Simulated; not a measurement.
# CsTl: thermal expansion from first principles

CsTl (space group Fd3̄m, No. 227), with a = 8.890 Å. Computed with PBE phonons from the program in the quasi-harmonic approximation.

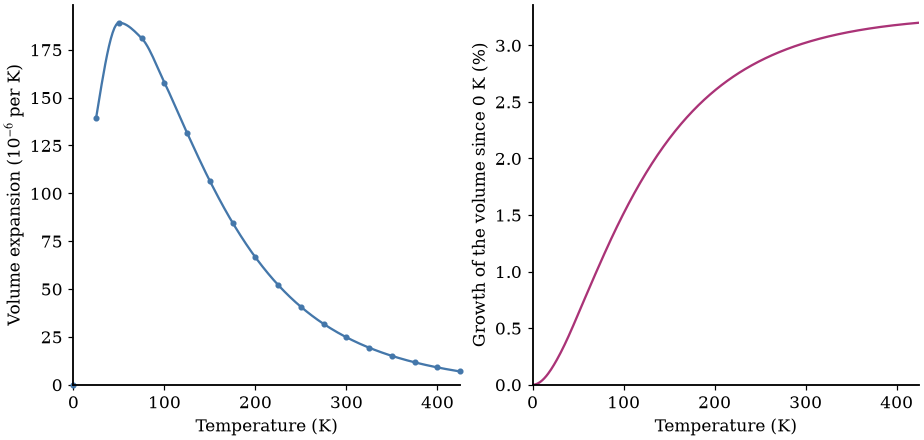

At 300 K the volume grows by 24.8 × 10⁻⁶ per kelvin, which is 8.3 × 10⁻⁶ for a length. From 0 to 425 K the volume grows by 3.20 % in all. These are quasi-harmonic values: phonons at several volumes, no other anharmonic effects.

The structure was drawn up for calculations; no measured crystal of this kind stands behind it.

The run (DFPT phonons, PBE, CsTl, 4 atoms, k-mesh 8×8×8, cutoff 420 eV, q-mesh 2×2×2) took 2.1 min on 4 threads of Arm Neoverse V1, shared host.
